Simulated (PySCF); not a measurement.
C₃H₄Cl₂OSi

The calculation's input:

```
{"job": {"kind": "nmr", "xc": "PBE0", "basis": "pcSseg-1"}, "charge": 0, "multiplicity": 1}
O      2.594352     1.095700    -0.764382
C      2.205661     0.157342    -0.146757
Cl     3.394858    -0.967366     0.566724
C      0.852792    -0.266583     0.151588
C     -0.257297     0.377804    -0.244587
Si    -2.040491    -0.170218     0.147959
Cl    -0.175280     1.807552    -1.172455
H      0.745415    -1.166268     0.736347
H     -1.959157    -1.400434     0.933406
H     -2.702074    -0.384205    -1.135512
H     -2.653354     0.919346     0.901707
```

Command:

```sh
OMP_NUM_THREADS=1 python probes_run.py task.json out
```

Geometry: GFN2-xTB.

Method: PBE0/pcSseg-1, SCF density, gas phase, non-relativistic (PySCF).

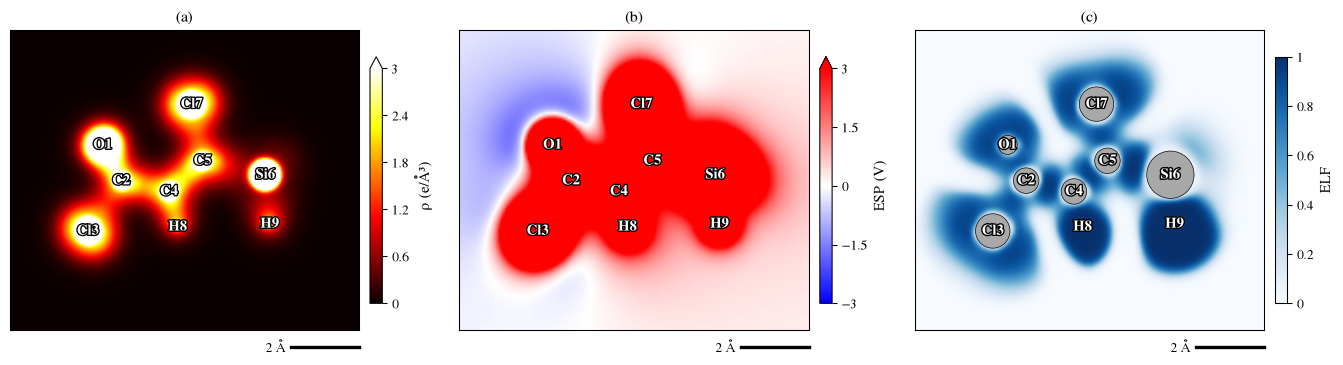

Figure 1. (a) total electron density; (b) molecular electrostatic potential; (c) ELF on the plane of atoms C2, C4 and H8. Grey discs cover the atomic cores in the ELF map.

### What do the fields say about this system?

- Atoms in the plane: O, C, Cl, Si and H.
- C–O (1.19 Å): ρ at the midpoint is about 3.4 e/Å³; the ELF peaks at about 0.85 between the atoms: a short, multiple covalent bond.
- C–C (1.34 Å): ρ at the midpoint is about 2.2 e/Å³; the ELF peaks at about 0.95 between the atoms; a short, multiple covalent bond.
- C–Cl (1.71 Å): ρ at the midpoint is about 1.5 e/Å³; the ELF peaks at about 0.90 between the atoms, as expected for localised, covalent bonding.
- C–Si (1.91 Å): ρ is about 0.91 e/Å³ halfway; the ELF peaks at about 1 between the atoms: localised, covalent bonding.
- C–H (1.08 Å): ρ is about 2.1 e/Å³ halfway; the ELF climbs to about 1 towards the hydrogen, as it does in any bond to H: a covalent bond by its length.
- The ELF also peaks beside Cl3, O1 and Cl7, away from the bonds: lone-pair regions.
- In this plane, outside the dense part of the molecule, the potential is most negative (−1.6 V) near O1.

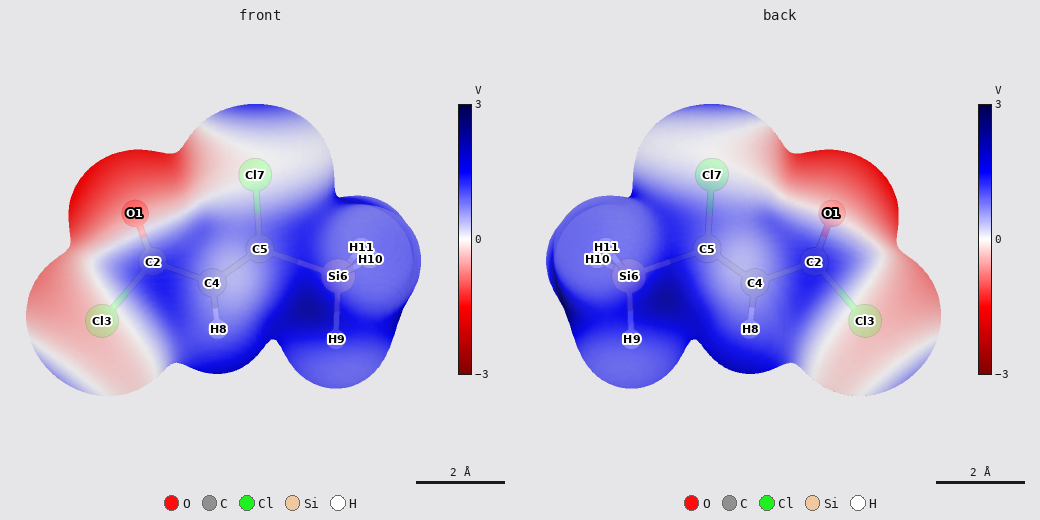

Figure 2. The electrostatic potential painted on the density surface at 0.004 e/bohr³, seen from the front and from behind; the colour scale runs from red (negative) to blue (positive).

### Describe the electrostatic potential map.

The most negative region (about −1.5 V) lies over O1, the most positive (about +2.7 V) over Si6. Cl3 shows a σ-hole: about +0.6 V at the tip opposite its bond, against about −0.3 V on its flanks. Cl7 shows a σ-hole: about +1.2 V at the tip opposite its bond, against about −0.2 V on its flanks. O1 is a likely acceptor of a hydrogen bond.

The PBE0/pcSseg-1 NMR shielding run behind this (11 atoms in its input) took 32 s (wall time) on one thread of AMD EPYC 7R43, with a peak memory of 0.72 GiB. The host was shared with other jobs.
